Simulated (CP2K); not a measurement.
**PBE-D3(BJ)/TZV2P-MOLOPT-SCAN-GTH (core potential, ngrids 5, three body dispersion yes) run of BNH3Cl (SMILES NBCl)**

What is the energy difference between two shapes of BNH3Cl at PBE-D3(BJ)/TZV2P-MOLOPT-SCAN-GTH (core potential, ngrids 5, three body dispersion yes)? 

The results are computed with CP2K 2026.2.

4 further runs of the same task are left out: 2 that didn't finish, 2 set aside as unsound or not needed. Runs told in other sessions of the task aren't counted.

### Step 1. The structure to begin with

BNH3Cl has 6 atoms, charge 0, and is taken as a singlet. SMILES: `NBCl`. Geometry: relaxed at PBE0-D4/def2-TZVP.

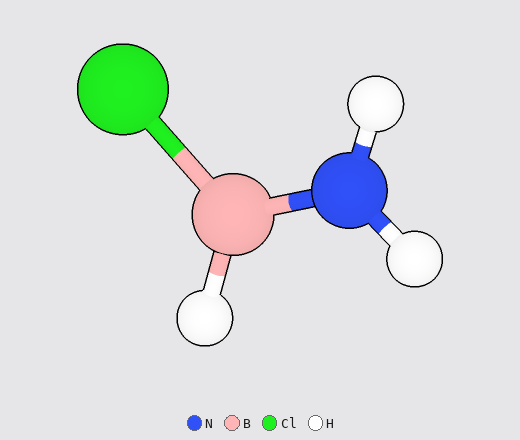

The structure, seen from a chosen angle (nitrogen blue, boron pink, chlorine green, hydrogen white).

### Step 2. A single-point energy at PBE-D3(BJ)/TZV2P-MOLOPT-SCAN-GTH (core potential, ngrids 5, three body dispersion yes)

The input, molecule.xyz:

```xyz
6

N     -0.395600    -0.007800    -0.658000
B      0.369600    -0.158900     0.483700
Cl     0.529900     1.189300     1.616000
H     -0.511800    -0.749300    -1.326600
H     -0.878600     0.844500    -0.888200
H      0.928800    -1.181900     0.727100
```

The input, mol.inp:

```
&force_eval
   method Quickstep
   &dft
      basis_set_file_name BASIS_MOLOPT_UZH
      potential_file_name POTENTIAL_UZH
      charge 0
      multiplicity 1
      &qs
         method GAPW_XC
         eps_default 1.0E-10
      &end
      &mgrid
         cutoff 250
         rel_cutoff 50
         ngrids 5
      &end
      &poisson
         periodic NONE
         poisson_solver WAVELET
      &end
      &scf
         scf_guess ATOMIC
         eps_scf 5.0E-07
         max_scf 80
         added_mos 3
         &diagonalization
            algorithm STANDARD
         &end
         &mixing
            method BROYDEN_MIXING
            alpha 0.3
            nbuffer 8
         &end
      &end
      &xc
         &xc_functional PBE
         &end
         &vdw_potential
            potential_type PAIR_POTENTIAL
            &pair_potential
               type DFTD3(BJ)
               parameter_file_name dftd3.dat
               reference_functional PBE
               r_cutoff 15
               calculate_c9_term T
            &end
         &end
      &end
      &print
         &moments
            periodic F
            reference COM
            max_moment 1
         &end
         &mo ON
            energies T
            occupation_numbers T
            ndigits 6
            &each
               qs_scf 0
            &end
            add_last NUMERIC
         &end
         &hirshfeld OFF
         &end
      &end
   &end
   &subsys
      &cell
         abc [angstrom] 9.9 9.9 9.9
         periodic NONE
      &end
      &topology
         coord_file_name molecule.xyz
         coord_file_format XYZ
         &center_coordinates
         &end
      &end
      &kind N
         basis_set TZV2P-MOLOPT-SCAN-GTH-q5
         potential GTH-SCAN-q5
      &end
      &kind B
         basis_set TZV2P-MOLOPT-SCAN-GTH-q3
         potential GTH-SCAN-q3
      &end
      &kind Cl
         basis_set TZV2P-MOLOPT-SCAN-GTH-q7
         potential GTH-SCAN-q7
      &end
      &kind H
         basis_set TZV2P-MOLOPT-SCAN-GTH-q1
         potential GTH-SCAN-q1
      &end
   &end
&end
&global
   project_name mol
   run_type ENERGY
   print_level MEDIUM
&end
```

Started as:

```console
$ OMP_NUM_THREADS=1 cp2k.psmp -i mol.inp > mol.out 2>&1
```

Log:

```text
CP2K| version string:                                       CP2K version 2026.2
[...]
 GLOBAL| Method name                                                        CP2K
[...]
 GLOBAL| Run type                                                         ENERGY
[...]
 DFT| Spin restricted Kohn-Sham (RKS) calculation                            RKS
 DFT| Multiplicity                                                             1
[...]
 DFT| Charge                                                                   0
[...]
 FUNCTIONAL| PBE:
[...]
 QS| Method:                                                             GAPW_XC
[...]
 QS| Density cutoff [a.u.]:                                                125.0
[...]
 QS| Relative density cutoff [a.u.]:                                        25.0
[...]
                             - Atoms:                                          6
[...]
                             - Spherical basis functions:                    129
[...]
 Number of electrons:                                                         18
[...]
     1 NoMix/Diag. 0.30E+00    0.9     1.06365223       -29.3166083935 -2.93E+01
[...]
    43 Broy./Diag. 0.30E+00    1.0     0.00000033       -29.6295253666 -6.52E-06
  *** SCF run converged in    43 steps ***
[...]
  Overlap energy of the core charge distribution:               0.00000242035477
  Self energy of the core charge distribution:                -69.34488271224583
  Core Hamiltonian energy:                                     18.72470667835848
  Hartree energy:                                              28.60889096032636
  Exchange-correlation energy:                                 -7.50871985234372
  Dispersion energy:                                           -0.00335923157756
[...]
                     Mulliken Population Analysis
 #  Atom  Element  Kind  Atomic population                           Net charge
       1     N        1          5.080486                             -0.080486
       2     B        2          2.796986                              0.203014
       3     Cl       3          7.332210                             -0.332210
       4     H        4          0.910647                              0.089353
       5     H        4          0.901255                              0.098745
       6     H        4          0.978416                              0.021584
 # Total charge                             18.000000                 -0.000000
[...]
  Dipole moment [Debye]
    X= -0.1167434E+01 Y= -0.5771353E+00 Z= -0.2264518E+01  Total=      2.6122843
 ENERGY| Total FORCE_EVAL ( QS ) energy [hartree]            -29.629525366557772
[...]
```

Wall time 40 s (1 thread of AMD EPYC 9R45 (Zen 5), shared host); peak memory 0.8 GiB.

### Step 3. The distorted shape, same level

The input, molecule.xyz:

```xyz
6

N     -0.400704    -0.018703    -0.660174
B      0.373069    -0.178691     0.473310
Cl     0.537627     1.223245     1.597664
H     -0.520334    -0.730633    -1.301972
H     -0.895319     0.894474    -0.887943
H      0.931627    -1.180856     0.749694
```

The input, molecule.inp:

```
&global
 project molecule
 run_type ENERGY
 print_level MEDIUM
&end global
&force_eval
 method Quickstep
 &dft
  basis_set_file_name BASIS_MOLOPT_UZH
  potential_file_name POTENTIAL_UZH
  charge 0
  multiplicity 1
  &qs
   method GAPW_XC
   eps_default 1.0E-10
  &end qs
  &mgrid
   cutoff 250
   rel_cutoff 50
   ngrids 5
  &end mgrid
  &poisson
   periodic NONE
   poisson_solver WAVELET
  &end poisson
  &scf
   scf_guess ATOMIC
   eps_scf 5.0E-07
   max_scf 80
   added_mos 3
   &diagonalization
    algorithm STANDARD
   &end diagonalization
   &mixing
    method BROYDEN_MIXING
    alpha 0.3
    nbuffer 8
   &end mixing
  &end scf
  &xc
   &xc_functional PBE
   &end xc_functional
   &vdw_potential
    potential_type PAIR_POTENTIAL
    &pair_potential
     type DFTD3(BJ)
     parameter_file_name dftd3.dat
     reference_functional PBE
     r_cutoff 15
     calculate_c9_term T
    &end pair_potential
   &end vdw_potential
  &end xc
  &print
   &moments
    periodic F
    reference COM
    max_moment 1
   &end moments
   &mo ON
    energies T
    occupation_numbers T
    ndigits 6
    &each
     qs_scf 0
    &end each
    add_last NUMERIC
   &end mo
   &hirshfeld OFF
   &end hirshfeld
  &end print
 &end dft
 &subsys
  &cell
   abc [angstrom] 9.9 9.9 9.9
   periodic NONE
  &end cell
  &topology
   coord_file_name molecule.xyz
   coord_file_format XYZ
   &center_coordinates
   &end center_coordinates
  &end topology
  &kind N
   basis_set TZV2P-MOLOPT-SCAN-GTH-q5
   potential GTH-SCAN-q5
  &end kind
  &kind B
   basis_set TZV2P-MOLOPT-SCAN-GTH-q3
   potential GTH-SCAN-q3
  &end kind
  &kind Cl
   basis_set TZV2P-MOLOPT-SCAN-GTH-q7
   potential GTH-SCAN-q7
  &end kind
  &kind H
   basis_set TZV2P-MOLOPT-SCAN-GTH-q1
   potential GTH-SCAN-q1
  &end kind
 &end subsys
&end force_eval
```

Started as:

```console
$ OMP_NUM_THREADS=1 cp2k.psmp molecule.inp > molecule.out
```

Log:

```text
CP2K| version string:                                       CP2K version 2026.2
[...]
 GLOBAL| Method name                                                        CP2K
[...]
 GLOBAL| Run type                                                         ENERGY
[...]
 DFT| Spin restricted Kohn-Sham (RKS) calculation                            RKS
 DFT| Multiplicity                                                             1
[...]
 DFT| Charge                                                                   0
[...]
 FUNCTIONAL| PBE:
[...]
 QS| Method:                                                             GAPW_XC
[...]
 QS| Density cutoff [a.u.]:                                                125.0
[...]
 QS| Relative density cutoff [a.u.]:                                        25.0
[...]
                             - Atoms:                                          6
[...]
                             - Spherical basis functions:                    129
[...]
 Number of electrons:                                                         18
[...]
     1 NoMix/Diag. 0.30E+00    1.0     1.07938197       -29.3016109222 -2.93E+01
[...]
    46 Broy./Diag. 0.30E+00    0.9     0.00000038       -29.6253619946  1.24E-05
  *** SCF run converged in    46 steps ***
[...]
  Overlap energy of the core charge distribution:               0.00000292619630
  Self energy of the core charge distribution:                -69.34488271224583
  Core Hamiltonian energy:                                     18.68481944836654
  Hartree energy:                                              28.64008957166612
  Exchange-correlation energy:                                 -7.49626579849770
  Dispersion energy:                                           -0.00335553958988
[...]
                     Mulliken Population Analysis
 #  Atom  Element  Kind  Atomic population                           Net charge
       1     N        1          5.081741                             -0.081741
       2     B        2          2.795959                              0.204041
       3     Cl       3          7.334942                             -0.334942
       4     H        4          0.925302                              0.074698
       5     H        4          0.883750                              0.116250
       6     H        4          0.978306                              0.021694
 # Total charge                             18.000000                 -0.000000
[...]
  Dipole moment [Debye]
    X= -0.1200575E+01 Y= -0.6868543E+00 Z= -0.2355694E+01  Total=      2.7317474
 ENERGY| Total FORCE_EVAL ( QS ) energy [hartree]            -29.625361994610010
[...]
```

Wall time 45 s (1 thread of AMD EPYC 9R45 (Zen 5), shared host); peak memory 0.8 GiB.

### Step 4. Results

Level: PBE-D3(BJ)/TZV2P-MOLOPT-SCAN-GTH (core potential, ngrids 5, three body dispersion yes).

| quantity | value |
| --- | --- |
| first shape: total energy | -29.62953 Eh |
| first shape: dipole moment | 2.61 D |
| first shape: HOMO energy | -7.05 eV |
| first shape: LUMO energy | -0.80 eV |
| first shape: HOMO–LUMO gap | 6.25 eV |
| first shape: dispersion energy | -8.82 kJ/mol |
| distorted shape: total energy | -29.62536 Eh |
| distorted shape: dipole moment | 2.73 D |
| distorted shape: HOMO energy | -7.04 eV |
| distorted shape: LUMO energy | -0.86 eV |
| distorted shape: HOMO–LUMO gap | 6.18 eV |
| distorted shape: dispersion energy | -8.81 kJ/mol |
| energy change with the atoms displaced | 0.113 eV |

What this shows: With the atoms displaced the energy rises by 0.11 eV (2.6 kcal/mol). The first shape isn't relaxed at this level, so the change isn't measured from a minimum.
